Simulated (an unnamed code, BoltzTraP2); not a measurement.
# Band extrema and thermoelectric coefficients of Na3TeCl (invented, antiperovskite type)

How do electrons and holes move in Na3TeCl (invented, antiperovskite type)? Find the band edges, their curvature and the transport coefficients against doping.

Program: the unnamed code. Level of theory: DFT PBEsol, scalar-relativistic, plane waves, PAW. Results are calculated unless marked as measured.

## (1) The structure

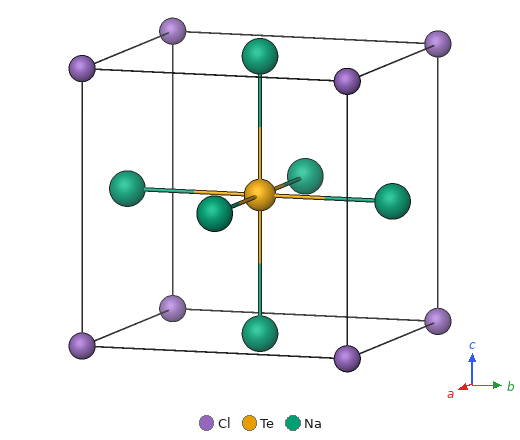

The cell as given, slightly off an axis (chlorine purple, tellurium orange, sodium teal). Some periodic images of atoms are drawn too.

## (2) A first look on a coarse mesh

A coarse mesh with broad smearing shows cheaply whether there is a gap and how far the cell is from rest. The later settings follow from it.

Contents of input.yaml:

```yaml
crystal:
  lattice:
    - [6.46, 0.0, 0.0]
    - [0.0, 6.46, 0.0]
    - [0.0, 0.0, 6.46]
  atoms:
    - { symbol: Cl, position: [0.0, 0.0, 0.0] }
    - { symbol: Te, position: [0.5, 0.5, 0.5] }
    - { symbol: Na, position: [0.5, 0.5, 0.0] }
    - { symbol: Na, position: [0.5, 0.0, 0.5] }
    - { symbol: Na, position: [0.0, 0.5, 0.5] }
kpoints:
  mp_grid: { grid: [4, 4, 4] }
hamiltonian:
  xc: pbesol
scf:
  occupations: { method: gaussian, width: 0.1 }
output:
  forces: true
  stress: true
  eigenvalues: true
```

The run is started by

```
dft run input.yaml --threads 4 --pin off --max-ram 9216MiB --backend cpu --events-out ev --progress --plain --runs-dir out
```

Numbers of over 12 decimals in the logs are rounded to 6 here.

What it wrote:

```text
Engine: dft, aarch64-unknown-linux-gnu
Pseudopotentials: kind: paw
Pseudopotential: Cl, paw, valence charge 7, recommended cutoff 420 eV (normal), Cl.paw
Pseudopotential: Te, paw, valence charge 16, recommended cutoff 420 eV (normal), Te.paw
Pseudopotential: Na, paw, valence charge 9, recommended cutoff 420 eV (normal), Na.paw
Functional definition: PBEsol
  exchange = pbesol_x
  correlation = pbesol_c
Crystal: 5 atoms, lattice volume = 269.586 Å³
Basis set: ecut = 420 eV, 5257 PW (Γ), exchange–correlation on 90×90×90 points (8 copies of the dense FFT grid, shifted against one another)
Bands: 30, of which v1, the nominal top of the filled ones, is band 25 counted from 1 (24 counted from 0)
Symmetry: 48 space group operations
Space group: Pm-3m (ITA 221), of the structure as read, at distance tolerance 6.5e-5 Å
k-points: 10 of 64
Non-local potential: Cl, projectors of the file, l = 0: 2, l = 1: 2, l = 2: 2
Non-local potential: Te, projectors of the file, l = 0: 2, l = 1: 2, l = 2: 2, l = 3: 2
Non-local potential: Na, projectors of the file, l = 0: 3, l = 1: 2, l = 2: 1
PAW form: soft (Blöchl's): semilocal exchange-correlation on the pseudo side does not see the compensation charge
PAW frozen core: Cl, regenerated for the run's functional, and the local potential with it (the file was generated under x = pbe(κ = 0.804, μ = 0.219515), c = pbe(β = 0.066725))
PAW frozen core: Te, regenerated for the run's functional, and the local potential with it (the file was generated under x = pbe(κ = 0.804, μ = 0.219515), c = pbe(β = 0.066725))
PAW frozen core: Na, regenerated for the run's functional, and the local potential with it (the file was generated under x = pbe(κ = 0.804, μ = 0.219515), c = pbe(β = 0.066725))
PAW one-centre angular grid: Cl, 110 points (default); XC on 64 Gauss nodes
PAW one-centre angular grid: Te, 590 points (default); XC on 64 Gauss nodes
PAW one-centre angular grid: Na, 110 points (default); XC on 64 Gauss nodes
Initial density: superposition of atomic densities (neutral atoms: chi_scale 0, normalization atom), corrected by the library's trained network
Initial wavefunctions: pseudopotential atomic-orbital guess
Functional: x = pbesol(κ = 0.804, μ = 0.123457), c = pbesol(β = 0.046)
SCF iter   1: F=—  HF=-12393.830529 eV  |F-HF|=—  |Δ(HF+E_count)|=         —  Δρ=2.09e-3  dr2=1.63e-2  ethr=1.77e-3  ⟨swp⟩=7.5  Hψ=1317  notcnv=0
preconditioner: auto → Resta (q_TF=auto, 2.060 Å⁻¹)  ε∞=2.5  [insulator: Δε(μ)=2.144 eV  Ē_g=7.331 eV  σ=0.100 eV  W_gap=1.00  n_scr=32 (ndim 8)  ℏωp=9.0 eV  f_vac=0.414  D(μ)=0.00/eV (n_scr^D=0)  ε∞_Penn≈2.5]
SCF iter   2: F=—  HF=-12393.825955 eV  |F-HF|=—  |Δ(HF+E_count)|=   4.57e-3  Δρ=6.63e-4  dr2=1.55e-3  ethr=3.27e-5  ⟨swp⟩=3.0  Hψ=656  notcnv=0
SCF iter   3: F=—  HF=-12393.826582 eV  |F-HF|=—  |Δ(HF+E_count)|=   6.27e-4  Δρ=2.09e-4  dr2=2.23e-4  ethr=3.10e-6  ⟨swp⟩=3.0  Hψ=505  notcnv=0
automatic band count: iteration 3 solves 29 bands in place of 30: the levels show a gap, and the empty bands left out lie too high to hold charge; the band table lists the bands solved (type scf.n_extra_bands for more)
SCF iter   4: F=—  HF=-12393.826824 eV  |F-HF|=—  |Δ(HF+E_count)|=   2.42e-4  Δρ=5.78e-5  dr2=2.26e-5  ethr=4.46e-7  ⟨swp⟩=2.0  Hψ=360  notcnv=0
SCF iter   5: F=—  HF=-12393.826835 eV  |F-HF|=—  |Δ(HF+E_count)|=   1.13e-5  Δρ=2.40e-5  dr2=2.24e-6  ethr=4.52e-8  ⟨swp⟩=2.2  Hψ=380  notcnv=0
SCF iter   6: F=—  HF=-12393.826837 eV  |F-HF|=—  |Δ(HF+E_count)|=   2.00e-6  Δρ=7.65e-6  dr2=1.57e-7  ethr=4.49e-9  ⟨swp⟩=2.0  Hψ=371  notcnv=0
SCF iter   7: F=-12393.826838 eV  HF=-12393.826838 eV  |F-HF|=2.08e-8  |Δ(HF+E_count)|=   3.98e-7  Δρ=3.25e-6  dr2=4.07e-8  ethr=2.00e-10  ⟨swp⟩=7.7  Hψ=1296  notcnv=0
SCF 1 converged in 7 iterations: F = -12393.826838 eV  dr2 = 4.07e-8
  greatest PAW one-centre occupation: 0.999 electrons in one spin orbital (limit 2), on the Na atom at site 3 (counted from 0), in its partial waves of l = 0
SCF converged after 7 iterations
Free energy (F): -12393.826838 eV
Harris-Foulkes:  -12393.826838 eV  (|F-HF|=2.08e-8)
Internal energy: -12393.826838 eV  (E = F + TS)
E sigma→0 (E₀):  -12393.826838 eV
Fermi energy:    -0.031988 eV
--- Per-component energies (eV) ---
  E_band       = -1173.193617
  E_kinetic    = 699.325599
  E_local      = -7418.691499  (includes V_loc(G=0)·N_el)
  E_nonlocal   = 68.242557
  E_hartree    = 3172.442173
  E_xc         = -341.656781
  E_vxc        = -370.602593  (∫ρ·V_xc dr)
  E_paw        = -5987.679176  (= ΣΔE_a)
  E_vpaw       = -496.356782  (= ΣTr[D̂ρ^β])
  E_aug_tail   = -0.000176  (compensation charges beyond the density's cutoff)
  E_ewald      = -2586.426863
  E_core_change = 0.617329  (= ΣΔE_core)
  E_smearing   = -0.000000  (= −TS)
  E_closure    = 0.000000  (closes the sum)
  Σ components = -12393.826838   (vs F -12393.826838, Δ=0.00e0)
--- Forces (eV/Å), atoms counted from 1 ---
  atom   1  Cl    -0.00000000     0.00000000    -0.00000000
  atom   2  Te     0.00000000    -0.00000000     0.00000000
  atom   3  Na    -0.00000000    -0.00000000     0.00000000
  atom   4  Na     0.00000000    -0.00000000     0.00000000
  atom   5  Na     0.00000000    -0.00000000     0.00000000
  max |Σ_I F_I| component: 8.76e-29 eV/Å
--- Stress (GPa, compression-positive) ---
       -2.239098       0.000000       0.000000
        0.000000      -2.239098       0.000000
        0.000000       0.000000      -2.239098
  P = ⅓ Tr σ = -2.2391 GPa (-22.391 kbar)
--- Band table (eV; the first three rows and the last of 10) ---
  k-point 0: bands = [... 21 lower, -1.4177, -1.0819, -1.0819, -1.0819, 1.0125, 2.9559, 2.9559, 5.5345]
  k-point 1: bands = [... 21 lower, -1.3665, -1.2371, -1.1253, -1.1253, 1.4541, 3.1200, 3.1696, 4.8253]
  k-point 2: bands = [... 21 lower, -1.2675, -1.2675, -1.2165, -1.2165, 2.0059, 3.0133, 3.3661, 4.5078]
  k-point 9: bands = [... 21 lower, -1.5927, -1.2867, -1.2867, -1.2867, 3.3339, 3.3339, 3.3339, 4.3375]
```

Run time: 1.1 s. Hardware: 4 threads of Arm Neoverse V2, shared host; peak memory 0.55 GiB; 4 s of CPU time.

The column dr2 measures how far the density is from self-consistency, as an energy; F and HF (Harris–Foulkes) agree once it is small.

This step gave:

```
free energy                         : -12393.8268 eV
pressure                            : -2.239 GPa
energy per atom                     : -2478.7654 eV
volume per atom                     : 53.92 Å³
VBM k                               : 0, 0, 0
CBM k                               : 0, 0, 0
gap on the ground-state mesh        : 2.094 eV
direct gap on the ground-state mesh : 2.094 eV
```

The cell starts stretched (-2.2 GPa), and the mesh shows a gap of 2.09 eV.

## (3) Relaxation

Band edges move by tens of meV for each per cent of volume, so cell and ions are relaxed before anything is read from the bands.

Changes to input.yaml since step 2:

```diff
@@ -16,3 +16,3 @@
 scf:
-  occupations: { method: gaussian, width: 0.1 }
+  occupations: { method: gaussian, width: 0.02 }
 output:
@@ -21 +21,6 @@
   eigenvalues: true
+relax:
+  adjacent_minimum: "off"
+  f_tol: 0.005
+  max_steps: 80
+  cell: { stress_tol: 0.05 }
```

What it wrote:

```text
[...]
Crystal: 5 atoms, lattice volume = 269.586 Å³
Basis set: ecut = 420 eV, 5257 PW (Γ), exchange–correlation on 90×90×90 points (8 copies of the dense FFT grid, shifted against one another)
Bands: 30, of which v1, the nominal top of the filled ones, is band 25 counted from 1 (24 counted from 0)
Symmetry: 48 space group operations
[...]
k-points: 10 of 64
[...]
SCF iter   1: F=—  HF=-12393.830429 eV  |F-HF|=—  |Δ(HF+E_count)|=         —  Δρ=2.10e-3  dr2=1.65e-2  ethr=1.77e-3  ⟨swp⟩=8.3  Hψ=1354  notcnv=0
[...]
SCF iter   7: F=-12393.826838 eV  HF=-12393.826838 eV  |F-HF|=2.20e-8  |Δ(HF+E_count)|=   3.94e-7  Δρ=3.27e-6  dr2=4.27e-8  ethr=2.00e-10  ⟨swp⟩=10.3  Hψ=1349  notcnv=0
SCF 1 converged in 7 iterations: F = -12393.826838 eV  dr2 = 4.27e-8
[...]
relax step   1: F+E_penalty+E_count = -12393.82683766 eV  Δ(F+E_penalty+E_count) = +0.000e0 eV  max|allowed force component| = 2.376e-28 eV/Å  Δτ_max = 0.0000 Å  P = -2.239 GPa  Ω = 269.586 Å³  (7 SCF iters, dr2 threshold 1.00e-7 eV, accepted)
Crystal: 5 atoms, lattice volume = 252.239 Å³
Basis set: ecut = 420 eV, 4945 PW (Γ), exchange–correlation on 90×90×90 points (8 copies of the dense FFT grid, shifted against one another)
[...]
iter 1 solved again at ethr=7.32e-5 eV; its pass at ethr=3.10e-3 eV (dr2=3.66e-2 eV) is discarded
[...]
SCF iter   6: F=-12394.062141 eV  HF=-12394.062140 eV  |F-HF|=1.58e-6  |Δ(HF+E_count)|=   2.10e-5  Δρ=9.38e-6  dr2=4.28e-7  ethr=1.00e-9  ⟨swp⟩=6.3  Hψ=1614  notcnv=0
SCF 2 converged in 6 iterations: F = -12394.062141 eV  dr2 = 4.28e-7
relax step   2: F+E_penalty+E_count = -12394.06214149 eV  Δ(F+E_penalty+E_count) = -2.353e-1 eV  max|allowed force component| = 1.954e-29 eV/Å  Δτ_max = 0.0000 Å  P = -2.084 GPa  Ω = 252.239 Å³  energy of the carried Pulay correction = +4.211e-4 eV  (6 SCF iters, dr2 threshold 5.00e-7 eV, accepted)
Crystal: 5 atoms, lattice volume = 216.371 Å³
Basis set: ecut = 420 eV, 4169 PW (Γ), exchange–correlation on 90×90×90 points (8 copies of the dense FFT grid, shifted against one another)
[...]
SCF iter   7: F=-12394.458857 eV  HF=-12394.458857 eV  |F-HF|=3.28e-7  |Δ(HF+E_count)|=   6.70e-6  Δρ=7.76e-6  dr2=2.73e-7  ethr=1.00e-9  ⟨swp⟩=10.4  Hψ=1395  notcnv=0
SCF 3 converged in 7 iterations: F = -12394.458857 eV  dr2 = 2.73e-7
relax step   3: F+E_penalty+E_count = -12394.45885708 eV  Δ(F+E_penalty+E_count) = -3.967e-1 eV  max|allowed force component| = 4.373e-29 eV/Å  Δτ_max = 0.0000 Å  P = -1.321 GPa  Ω = 216.371 Å³  energy of the carried Pulay correction = +1.388e-3 eV  (7 SCF iters, dr2 threshold 5.00e-7 eV, accepted)
[...]
relax step   4: F+E_penalty+E_count = -12394.57444154 eV  Δ(F+E_penalty+E_count) = -1.156e-1 eV  max|allowed force component| = 2.845e-29 eV/Å  Δτ_max = 0.0000 Å  P = +0.440 GPa  Ω = 184.075 Å³  energy of the carried Pulay correction = +2.389e-3 eV  (7 SCF iters, dr2 threshold 5.00e-7 eV, accepted)
[...]
relax step   5: F+E_penalty+E_count = -12394.58156585 eV  Δ(F+E_penalty+E_count) = -7.124e-3 eV  max|allowed force component| = 2.115e-29 eV/Å  Δτ_max = 0.0000 Å  P = -0.092 GPa  Ω = 191.204 Å³  energy of the carried Pulay correction = +2.156e-3 eV  (6 SCF iters, dr2 threshold 4.84e-7 eV, accepted)
[...]
relax step   6: F+E_penalty+E_count = -12394.58199178 eV  Δ(F+E_penalty+E_count) = -4.259e-4 eV  max|allowed force component| = 2.674e-29 eV/Å  Δτ_max = 0.0000 Å  P = -0.004 GPa  Ω = 189.931 Å³  energy of the carried Pulay correction = +2.197e-3 eV  (6 SCF iters, dr2 threshold 2.12e-8 eV, accepted)
Basis set: ecut = 420 eV, 3743 PW (Γ), exchange–correlation on 80×80×80 points (8 copies of the dense FFT grid, shifted against one another)
[...]
SCF iter   6: F=-12394.579930 eV  HF=-12394.579930 eV  |F-HF|=2.18e-11  |Δ(HF+E_count)|=  1.46e-11  Δρ=7.92e-8  dr2=1.37e-11  ethr=1.00e-12  ⟨swp⟩=5.3  Hψ=1072  notcnv=0
SCF 7 converged in 6 iterations: F = -12394.579930 eV  dr2 = 1.37e-11
relax step   7: F+E_penalty+E_count = -12394.57992990 eV  Δ(F+E_penalty+E_count) = +2.062e-3 eV  max|allowed force component| = 1.357e-29 eV/Å  Δτ_max = 0.0000 Å  P = -0.008 GPa  Ω = 189.931 Å³  stress off target by 8.00e-3 GPa  SCF on the basis re-selected at this cell (its energy is not comparable with the rows above)  (6 SCF iters)
basis re-selected at this cell: Δ(F+E_penalty+E_count) = +2.062e-3 eV, ΔP = -0.004 GPa vs the last step (what re-selecting the basis moved, of the pressure what is left beyond the Pulay correction that the steps carried, after the strain that the cell walked since its last selection, with what the two solves' SCF thresholds leave and, on support functions, any second-order correction that the steps lacked; it is no measure of the basis error at this ecutwfc). The dense FFT grid was sized anew with the basis: this SCF ran on 40×40×40 points, the steps before it on 45×45×45, so part of this shift can come from that change (see relax.cell in the input reference). [rest of the remark cut]
SCF converged after 6 iterations
Free energy (F): -12394.579930 eV
[...]
Internal energy: -12394.579930 eV  (E = F + TS)
E sigma→0 (E₀):  -12394.579930 eV
Fermi energy:    1.556291 eV
[...]
--- Stress (GPa, compression-positive) ---
       -0.008003      -0.000000       0.000000
        0.000000      -0.008003      -0.000000
        0.000000      -0.000000      -0.008003
  P = ⅓ Tr σ = -0.0080 GPa (-0.080 kbar)
--- Band table (eV; the first three rows and the last of 10) ---
  k-point 0: bands = [... 21 lower, -0.3864, 0.2806, 0.2806, 0.2806, 2.8318, 5.0293, 5.0293, 7.5837, ... 1 higher]
  k-point 1: bands = [... 21 lower, -0.3110, -0.1023, 0.2088, 0.2088, 3.4801, 5.3018, 5.3923, 6.9130, ... 1 higher]
  k-point 2: bands = [... 21 lower, -0.2011, -0.2011, 0.1023, 0.1023, 4.3729, 5.1435, 5.8991, 6.4658, ... 1 higher]
  k-point 9: bands = [... 21 lower, -0.4092, -0.3480, -0.3480, -0.3480, 5.2249, 5.2249, 5.2249, 7.1198, ... 1 higher]
--- Relaxed structure (6 steps of the walk, 6 accepted, 1 SCFs on fresh bases) ---
  F+E_penalty+E_count = -12394.57992990 eV   max|allowed force component| = 1.357e-29 eV/Å   (the final SCF, on the basis selected at the relaxed cell)
  cell:  # Å, volume = 189.9306 Å³
    - [5.748197, 0, 0]
    - [0, 5.748197, 0]
    - [0, 0, 5.748197]
  atoms:
    - { symbol: Cl, position: [0, 0, 0] }
    - { symbol: Te, position: [0.5, 0.5, 0.500000] }
    - { symbol: Na, position: [0.5, 0.5, 0] }
    - { symbol: Na, position: [0.5, 0, 0.500000] }
    - { symbol: Na, position: [0, 0.5, 0.500000] }
```

It took 8.2 s on 4 threads; peak memory 0.59 GiB; 30 s of CPU time.

Step by step:

```
step  energy less that of the first step (eV)  largest force component (eV/Å)  pressure (GPa)  volume (Å³)
   1                                   0.0000                          0.0000           -2.24       269.59
   2                                  -0.2353                          0.0000           -2.08       252.24
   3                                  -0.6320                          0.0000           -1.32       216.37
   4                                  -0.7476                          0.0000            0.44       184.07
   5                                  -0.7547                          0.0000           -0.09       191.20
   6                                  -0.7552                          0.0000            0.00       189.93
  7*                                  -0.7531                          0.0000           -0.01       189.93
```

Relaxation steps marked * repeat the geometry before them on a plane-wave basis chosen anew for their cell, so energy and pressure can jump there.

Forces are held to the 48 operations that the run works with; a distortion that breaks them can't arise in this run.

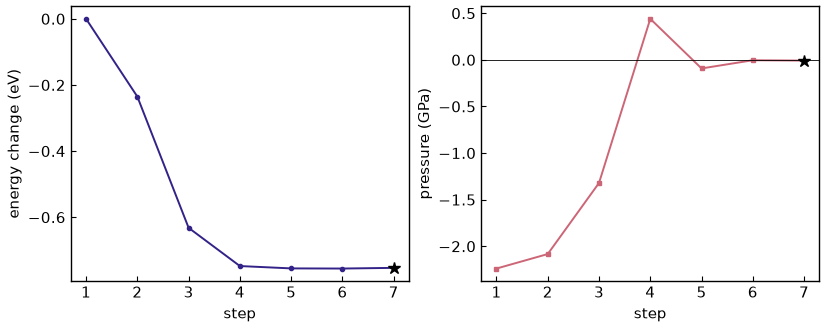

Energy and pressure along the relaxation. Stars mark steps on a basis chosen anew.

```
conventional cell, symmetrised  before  after   change
                         a (Å)   6.460  5.748  -11.0 %
                         b (Å)   6.460  5.748  -11.0 %
                         c (Å)   6.460  5.748  -11.0 %
              volume (Å³/atom)   53.92  37.99  -29.5 %
```

Final coordinates:

```xyz
5
Lattice="5.7482 0.0000 0.0000 0.0000 5.7482 0.0000 0.0000 0.0000 5.7482" Properties=species:S:1:pos:R:3 pbc="T T T"
Cl    0.0000    0.0000    0.0000
Te    2.8741    2.8741    2.8741
Na    2.8741    2.8741    0.0000
Na    2.8741    0.0000    2.8741
Na    0.0000    2.8741    2.8741
```

This step gave:

| Item | Value |
| --- | --- |
| free energy | -12394.5799 eV |
| pressure | -0.008003 GPa |
| energy per atom | -2478.9160 eV |
| volume per atom | 37.99 Å³ |
| gap on the ground-state mesh | 2.551 eV |
| direct gap on the ground-state mesh | 2.551 eV |

The relaxation ends with a pressure of -0.01 GPa.

## (4) Relaxation

This relaxation starts from the cell in which the run before ended, with a plane-wave basis chosen for that cell.

Changes to input.yaml since step 3:

```diff
@@ -2,5 +2,5 @@
   lattice:
-    - [6.46, 0.0, 0.0]
-    - [0.0, 6.46, 0.0]
-    - [0.0, 0.0, 6.46]
+    - [5.7481972357, 0.0, 0.0]
+    - [0.0, 5.7481972357, 0.0]
+    - [0.0, 0.0, 5.7481972357]
   atoms:
@@ -21,2 +21,6 @@
   eigenvalues: true
+  write_density: true
+  write_potential: true
+  elf: true
+  volumetric_format: npy
 relax:
```

What it wrote:

```text
[...]
Crystal: 5 atoms, lattice volume = 189.931 Å³
Basis set: ecut = 420 eV, 3743 PW (Γ), exchange–correlation on 80×80×80 points (8 copies of the dense FFT grid, shifted against one another)
Bands: 30, of which v1, the nominal top of the filled ones, is band 25 counted from 1 (24 counted from 0)
Symmetry: 48 space group operations
[...]
k-points: 10 of 64
[...]
--- Relaxed structure (1 steps of the walk, 1 accepted, 1 SCFs on fresh bases) ---
[...]
cell:  # Å, volume = 189.9306 Å³
    - [5.7481972357, 0.0, 0.0]
    - [0.0, 5.7481972357, 0.0]
    - [0.0, 0.0, 5.7481972357]
  atoms:
    - { symbol: Cl, position: [0.0, 0.0, 0.0] }
    - { symbol: Te, position: [0.5, 0.5, 0.5] }
    - { symbol: Na, position: [0.5, 0.5, 0.0] }
    - { symbol: Na, position: [0.5, 0.0, 0.5] }
    - { symbol: Na, position: [0.0, 0.5, 0.5] }
[key lines of the parts left out:]
SCF converged after 5 iterations
Free energy (F): -12394.579930 eV
Fermi energy:    1.556290 eV
P = ⅓ Tr σ = -0.0080 GPa (-0.080 kbar)
```

It took 2.1 s on 4 threads; peak memory 0.48 GiB; 7.4 s of CPU time.

Little changed from the start: no atom moved by 0.005 Å and no cell edge by 0.1 %.

Numbers from this step:

- pressure: -0.008005 GPa

## (5) Tight relaxation

The runs that follow take small differences, which need a base closer to rest than an ordinary relaxation gives.

input.yaml, the sections that differ from step 4:

```yaml
scf:
  occupations: { method: fixed }
output:
  forces: true
  stress: true
  eigenvalues: true
relax:
  adjacent_minimum: "off"
  f_tol: 0.001
  max_steps: 60
  cell: { stress_tol: 0.01 }
# crystal, kpoints, hamiltonian: as in step 4
```

What it wrote:

```text
[...]
Crystal: 5 atoms, lattice volume = 189.931 Å³
Basis set: ecut = 420 eV, 3743 PW (Γ), exchange–correlation on 80×80×80 points (8 copies of the dense FFT grid, shifted against one another)
Bands: 30, of which v1, the nominal top of the filled ones, is band 25 counted from 1 (24 counted from 0)
Symmetry: 48 space group operations
[...]
k-points: 10 of 64
[...]
--- Relaxed structure (1 steps of the walk, 1 accepted, 1 SCFs on fresh bases) ---
[...]
cell:  # Å, volume = 189.9306 Å³
    - [5.7481972357, 0.0, 0.0]
    - [0.0, 5.7481972357, 0.0]
    - [0.0, 0.0, 5.7481972357]
  atoms:
    - { symbol: Cl, position: [0.0, 0.0, 0.0] }
    - { symbol: Te, position: [0.5, 0.5, 0.5] }
    - { symbol: Na, position: [0.5, 0.5, 0.0] }
    - { symbol: Na, position: [0.5, 0.0, 0.5] }
    - { symbol: Na, position: [0.0, 0.5, 0.5] }
[key lines of the parts left out:]
SCF converged after 8 iterations
Free energy (F): -12394.579930 eV
Fermi energy:    0.280585 eV
P = ⅓ Tr σ = -0.0080 GPa (-0.080 kbar)
```

Wall time 2.1 s (4 threads); peak memory 0.48 GiB.

Little changed from the start: no atom moved by 0.005 Å and no cell edge by 0.1 %.

[end of part 1 of 4]

[Launcher and loader lines and one remark on files are left out of these logs.]

[Logs are printed without paths, hosts, clocks, repeated set-up lines and the standing remarks that a program may print on its own settings, such as how far it seeks lower states.]

[Hosts, paths, dates, database ids (printed as entryN), source tags and the programs' standing remarks are cut or masked in the printed files.]
